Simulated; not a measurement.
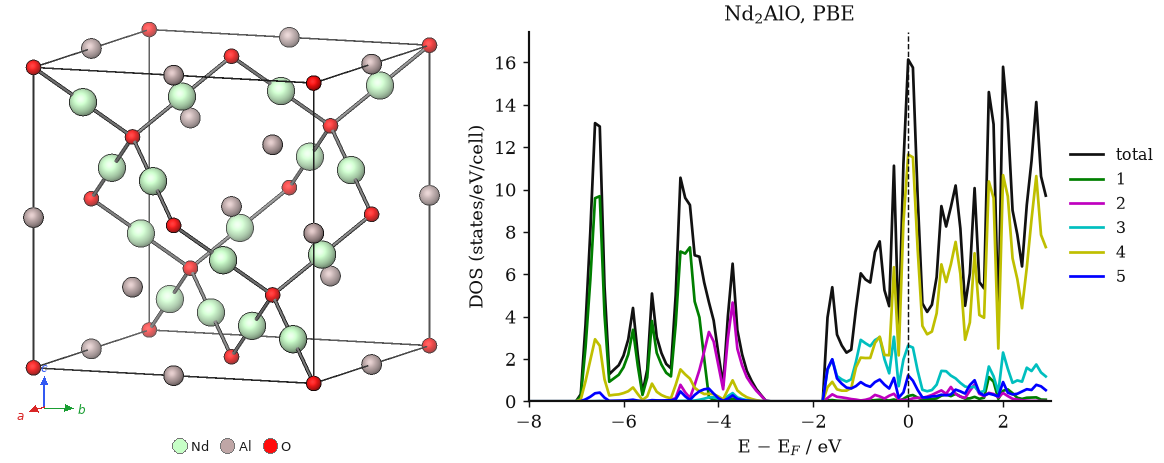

Density of states, beside the structure. Energies are counted from the Fermi level. The partial curves are projected on Löwdin-orthogonalised atomic shells.

The material is Nd2AlO, space group Fd-3m (No. 227), 8 atoms in the cell.

Computed with an electronic-structure code: DFT PBE, scalar-relativistic, plane waves, PAW; 4f electrons in the core of a trivalent norm-conserving potential, no spin polarisation, 6×6×6 k mesh, 660 eV cutoff, Gaussian smearing of 0.1 eV.

Question: Assign each number in the legend. The candidates: Al 3p, Al 3s, Nd 5d, Nd 6s, O 2p.

Answer: 1 is O 2p; 2 is Al 3s; 3 is Al 3p; 4 is Nd 5d; 5 is Nd 6s.

Question: Metal or insulator, and how many states lie at the Fermi level?

Answer: It is a metal. The density of states at the Fermi level isn't well fixed here: it changes fast, and within 0.3 eV it runs from 3.2 to 16 per eV and cell.

The open f shell carries no moment in this run, so this isn't likely the ground state. The structure is an invented one, so it need not be a known or stable phase. Spin-orbit coupling is left out, which matters for Nd.

Cost: the PBE single point behind this (8 atoms in its input) took 55 s of wall time on one thread of Intel Xeon Platinum 8488C (Sapphire Rapids), with a peak memory of 0.94 GiB. The host was shared, so the time is rough. The program was a development build.
